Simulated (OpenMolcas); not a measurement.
**Run report: CH2FNSi, excited-state calculation (part 1 of 3)**

CH2FNSi, SMILES FC1=N[SiH2]1, computed with MC-PDFT (ftBLYP)/ANO-L-VTZP (OpenMolcas 26.06).

The geometry comes from this level: PBE0-D4/def2-TZVP.

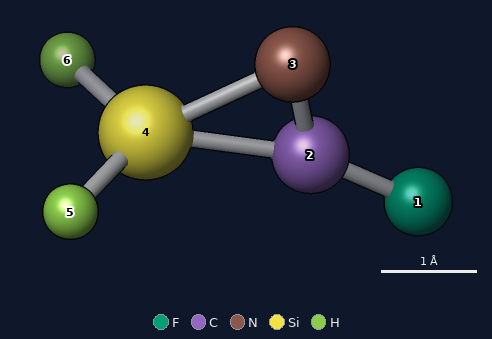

Figure 1. The structure (ball-and-stick view, seen at a tilt; atoms are numbered from 1 in the order of the input). Bond lengths as drawn: C–F 1.31 Å, C–N 1.26 Å, C–Si 1.77 Å, H–Si 1.48 Å and N–Si 1.80 Å.

**Input**
```
&GATEWAY
  XBAS
  F.ANO-L-VTZP
  C.ANO-L-VTZP
  N.ANO-L-VTZP
  Si.ANO-L-VTZP
  H.ANO-L-VTZP
  End of Basis
  ZMAT
  F1
  C2 1 1.313466
  N3 2 1.26102 1 128.79886
  Si4 2 1.766013 3 70.80187 1 -179.9944
  H5 4 1.476637 2 122.17221 3 -98.46094
  H6 4 1.476692 5 113.69389 3 -147.33183
  End of ZMAT
  RICD

&SEWARD
  GridInput
  Grid=UltraFine
  End of Grid

&RASSCF
  FileOrb = $CurrDir/step2.RasOrb
  Spin = 1
  Nactel = 4 0 0
  Inactive = 17
  Ras2 = 4
  CIRoot = 5 5 1
  OrbListing = Nothing
  XMSI

&MCPDFT
  KSDFT = FT:BLYP
  MSPDFT
```

Hardware: 1 thread of Intel Xeon @ 2.50GHz (Skylake/Cascade Lake), 160 GiB of memory available, shared host.

Command:
```bash
export MOLCAS_MEM=1860
pymolcas step4.inp > step4.log
```

**Output**
```
--- Start Module: gateway ---

                                              &GATEWAY

                       available to each process: 1.9 GB of memory, 1 thread

++    Symmetry information:
      ---------------------

                    Character Table for C1

                             E
                    a        1  x, y, xy, Rz, z, xz, Ry, yz, Rx, I
--

++    Basis set information:
      ----------------------

      Basis set label: F.ANO-L...4S3P2D1F.

      Electronic valence basis set:
      ------------------
      Associated Effective Charge   9.000000 au
      Associated Actual Charge      9.000000 au
      Nuclear Model: Point charge

      Shell  nPrim  nBasis  Cartesian Spherical Contaminant
         s      14       4        X
         p       9       3        X
         d       4       2                 X
         f       3       1                 X

      Basis set label: C.ANO-L...4S3P2D1F.

      Electronic valence basis set:
      ------------------
      Associated Effective Charge   6.000000 au
      Associated Actual Charge      6.000000 au
      Nuclear Model: Point charge

      Shell  nPrim  nBasis  Cartesian Spherical Contaminant
         s      14       4        X
         p       9       3        X
         d       4       2                 X
         f       3       1                 X

      Basis set label: N.ANO-L...4S3P2D1F.

      Electronic valence basis set:
      ------------------
      Associated Effective Charge   7.000000 au
      Associated Actual Charge      7.000000 au
      Nuclear Model: Point charge

      Shell  nPrim  nBasis  Cartesian Spherical Contaminant
         s      14       4        X
         p       9       3        X
         d       4       2                 X
         f       3       1                 X

      Basis set label: SI.ANO-L...5S4P2D1F.

      Electronic valence basis set:
      ------------------
      Associated Effective Charge  14.000000 au
      Associated Actual Charge     14.000000 au
      Nuclear Model: Point charge

      Shell  nPrim  nBasis  Cartesian Spherical Contaminant
         s      17       5        X
         p      12       4        X
         d       5       2                 X
         f       4       1                 X

      Basis set label: H.ANO-L...3S2P1D.

      Electronic valence basis set:
      ------------------
      Associated Effective Charge   1.000000 au
      Associated Actual Charge      1.000000 au
      Nuclear Model: Point charge

      Shell  nPrim  nBasis  Cartesian Spherical Contaminant
         s       8       3        X
         p       4       2        X
         d       3       1                 X
--

++    Molecular structure info:
      -------------------------

                    ************************************************
                    **** Cartesian Coordinates / bohr, angstrom ****
                    ************************************************

     Center  Label                x              y              z                     x              y              z
        1      F1               0.000000       0.000000       0.000000              0.000000       0.000000       0.000000
        2      C2               0.000000       0.000000       2.482091              0.000000       0.000000       1.313466
        3      N3               1.857178       0.000000       3.975240              0.982776       0.000000       2.103606
        4      SI4             -1.119536       0.000308       5.625987             -0.592433       0.000163       2.977144
        5      H5              -1.945506      -2.335809       6.909297             -1.029518      -1.236057       3.656243
        6      H6              -1.945173       2.336661       6.909307             -1.029341       1.236508       3.656248

                    ***************************************
                    *    InterNuclear Distances / bohr    *
                    ***************************************

               1 F1            2 C2            3 N3            4 SI4           5 H5            6 H6
    1 F1       0.000000
    2 C2       2.482091        0.000000
    3 N3       4.387670        2.382982        0.000000
    4 SI4      5.736296        3.337281        3.403791        0.000000
    5 H5       7.548469        5.370396        5.340890        2.790440        0.000000
    6 H6       7.548656        5.370654        5.341031        2.790543        4.672470        0.000000

                    *******************************************
                    *    InterNuclear Distances / angstrom    *
                    *******************************************

               1 F1            2 C2            3 N3            4 SI4           5 H5            6 H6
    1 F1       0.000000
    2 C2       1.313466        0.000000
    3 N3       2.321855        1.261020        0.000000
    4 SI4      3.035517        1.766013        1.801209        0.000000
    5 H5       3.994478        2.841891        2.826277        1.476637        0.000000
    6 H6       3.994577        2.842028        2.826352        1.476692        2.472564        0.000000

                    **************************************
                    *    Valence Bond Angles / degree    *
                    **************************************
                          Atom centers                 Phi
                      1 F1       2 C2       3 N3       128.80
                      5 H5       4 SI4      6 H6       113.69
--

            Nuclear Potential Energy            147.15457495 au

--- Stop Module: gateway /rc=_RC_ALL_IS_WELL_ ---
--- Module gateway spent 2 seconds ---

--- Start Module: seward ---

                                              &SEWARD

                       available to each process: 1.9 GB of memory, 1 thread

               SEWARD will generate:
                  Multipole Moment integrals up to order  2
                  Kinetic Energy integrals
                  Nuclear Attraction integrals (point charge)
                  One-Electron Hamiltonian integrals
                  Velocity integrals
                  Orbital angular momentum around ( -0.1232   0.0001   3.4239 )
                  Velocity quadrupole around ( -0.1232   0.0001   3.4239 )
                  RI decomposed two-electron repulsion integrals stored Cholesky style
                   - acCD auxiliary basis
                   - CD Threshold:   1.00E-04

                   Integrals are discarded if absolute value <: 1.00E-14
                   Integral cutoff threshold is set to       <: 1.00E-16

            Nuclear Potential Energy            147.15457495 au

      Basis set specifications :
      Symmetry species         a
      Basis functions          152

--- Stop Module: seward /rc=_RC_ALL_IS_WELL_ ---
--- Module seward spent 9 seconds ---

--- Start Module: rasscf ---

                                              &RASSCF

                       available to each process: 1.9 GB of memory, 1 thread

      Header of the ONEINT file:
      --------------------------

      OrdInt status: non-squared

      Cartesian coordinates in angstrom:
      -----------------------------------------------------
      No.  Label        X            Y            Z
      -----------------------------------------------------
       1   F1         0.00000000   0.00000000   0.00000000
       2   C2         0.00000000   0.00000000   1.31346600
       3   N3         0.98277648   0.00000000   2.10360638
       4   SI4       -0.59243302   0.00016301   2.97714415
       5   H5        -1.02951766  -1.23605671   3.65624257
       6   H6        -1.02934131   1.23650776   3.65624803
      -----------------------------------------------------
      Nuclear repulsion energy =  147.15457495

++    Wave function specifications:
      -----------------------------

      Number of closed shell electrons          34
      Number of electrons in active shells       4
      Max number of holes in RAS1 space          0
      Max nr of electrons in RAS3 space          0
      Number of inactive orbitals               17
      Number of active orbitals                  4
      Number of secondary orbitals             131
      Spin quantum number                      0.0
      State symmetry                             1
--

++    Orbital specifications:
      -----------------------

      Symmetry species                           1
                                                 a
      Frozen orbitals                            0
      Inactive orbitals                         17
      Active orbitals                            4
      RAS1 orbitals                              0
      RAS2 orbitals                              4
      RAS3 orbitals                              0
      Secondary orbitals                       131
      Deleted orbitals                           0
      Number of basis functions                152
--

++    CI expansion specifications:
      ----------------------------

      Number of CSFs                            20
      Number of spin combinations               21
      Number of determinants                    36
      Number of root(s) required                 5
      Root chosen for geometry opt.              5
      CI roots used                              1     2     3     4     5
      weights                                0.200 0.200 0.200 0.200 0.200
      highest root included in the CI            5
      max. size of the explicit Hamiltonian     20
--

++    Optimization specifications:
      ----------------------------

      RASSCF algorithm: LK RI/DF
      Maximum number of macro iterations       200
      Maximum number of SX iterations          100
      Threshold for RASSCF energy            1.000E-08
      Threshold for max MO rotation          1.000E-01
      Threshold for max BLB element          1.000E-04
      Level shift parameter                  5.000E-01
      Make Quasi-Newton update
--

      The MO-coefficients are taken from the file:
      step2.RasOrb
      Title: RASSCF average (pseudo-natural) orbitals

      Total molecular charge    0.00

      ************************************************************************************************************************
      *                                            Wave function control section                                             *
      ************************************************************************************************************************

                                         RASSCF iterations: Energy and convergence statistics
                                         ----------------------------------------------------

          iter iter root      energy       change     param      element    value   shift minimum  type update hh:mm:ss
 Nr of preliminary CI iterations:   1
        1   1    3    0  -481.67744749    0.00E+00  -1.36E-05   13  24 1 -3.64E-06   0.36   0.00    SX    NO    0:00:02
        2   1    3    0  -481.67744749   -4.89E-10  -1.11E-05   20  28 1  2.53E-06   0.36   0.00    SX    NO    0:00:01
        3   1    2    0  -481.67744749   -2.65E-10   9.24E-06   20  28 1  2.11E-06   0.36   0.00    SX    NO    0:00:01
        4   1    2    0  -481.67744749   -1.65E-10   7.71E-06   20  28 1  1.76E-06   0.36   0.00    SX    NO    0:00:01
      Convergence after  4 iterations
        5   1    2    0  -481.67744749   -1.10E-10   7.71E-06   20  28 1  1.48E-06   0.36   0.00    SX    NO    0:00:01

 =======================================================================

           Do_Rotate.txt is found in scratch directory.
           Following properties are for XMS intermediate states.

 =======================================================================

      ************************************************************************************************************************
                                                      Wave function printout:
                       occupation of active orbitals, and spin coupling of open shells (u,d: Spin up or down)
      ************************************************************************************************************************

      Note: transformation to natural orbitals
      has been made, which may change the order of the CSFs.

      printout of CI-coefficients larger than  0.05 for root  1
      energy=    -481.851149
      conf/sym  1111     Coeff  Weight
             1  2200  -0.99790 0.99581
             2  2ud0   0.05803 0.00337

      printout of CI-coefficients larger than  0.05 for root  2
      energy=    -481.680248
      conf/sym  1111     Coeff  Weight
             1  2200   0.05512 0.00304
             2  2ud0   0.98596 0.97212
             3  2u0d  -0.15608 0.02436

      printout of CI-coefficients larger than  0.05 for root  3
      energy=    -481.638481
      conf/sym  1111     Coeff  Weight
             4  u2d0  -0.98921 0.97854
             5  u20d   0.14349 0.02059

      printout of CI-coefficients larger than  0.05 for root  4
      energy=    -481.636340
      conf/sym  1111     Coeff  Weight
             2  2ud0   0.15482 0.02397
             3  2u0d   0.98741 0.97499

      printout of CI-coefficients larger than  0.05 for root  5
      energy=    -481.581021
      conf/sym  1111     Coeff  Weight
             4  u2d0  -0.14398 0.02073
             5  u20d  -0.98888 0.97787

      Natural orbitals and occupation numbers for root  1
      sym 1:   1.999948   1.998849   0.001167   0.000036

      Natural orbitals and occupation numbers for root  2
      sym 1:   1.999945   1.106087   0.893959   0.000010

      Natural orbitals and occupation numbers for root  3
      sym 1:   0.999992   1.999945   1.000009   0.000054

      Natural orbitals and occupation numbers for root  4
      sym 1:   1.999919   1.056903   0.000082   0.943096

      Natural orbitals and occupation numbers for root  5
      sym 1:   1.000009   1.999309   0.000705   0.999977
```

Cost: the OpenMolcas run behind this (6 atoms in its input) took 72 s (wall time) on one thread of Intel Xeon Platinum 8259CL (Skylake/Cascade Lake). The machine was shared with other jobs, which can slow a run.
